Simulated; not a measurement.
# Neighbours in YP, shell by shell

YP, hexagonal, space group P6₃/mmc (No. 194); a = 4.798 Å and c = 5.608 Å. The picture shows the structure after relaxing cell and atoms with PBE.

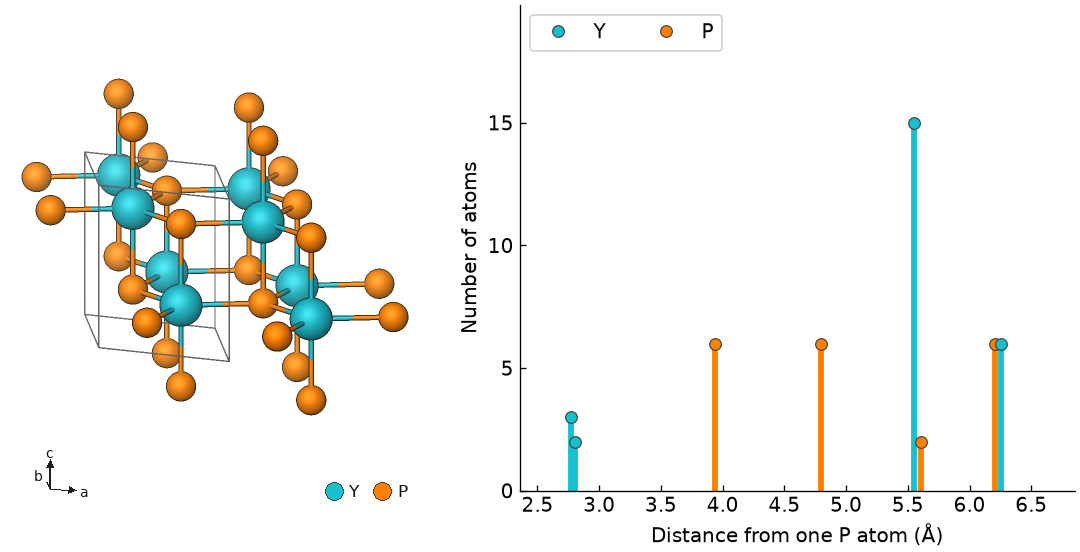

Counting outward from one P, the atoms come in shells: 3 Y at 2.77 Å, 2 Y at 2.80 Å, 6 P at 3.94 Å and 6 P at 4.80 Å. A pair distribution function has its peaks at these distances, each broadened by the atoms' motion. The nearest other P atoms lie 3.94 Å away, 1.42 times as far as the first shell.

| distance (Å) | element | atoms |
| --- | --- | --- |
| 2.770 | Y | 3 |
| 2.804 | Y | 2 |
| 3.942 | P | 6 |
| 4.798 | P | 6 |
| 5.554 | Y | 15 |
| 5.608 | P | 2 |
| 6.209 | P | 6 |
| 6.255 | Y | 6 |

The structure was constructed for the calculation and doesn't come from an experiment.

The run (cell relaxation, PBE, YP, 4 atoms, k-mesh 12×12×8, cutoff 420 eV) took 25 s on 2 threads of Arm Neoverse V2, shared host.
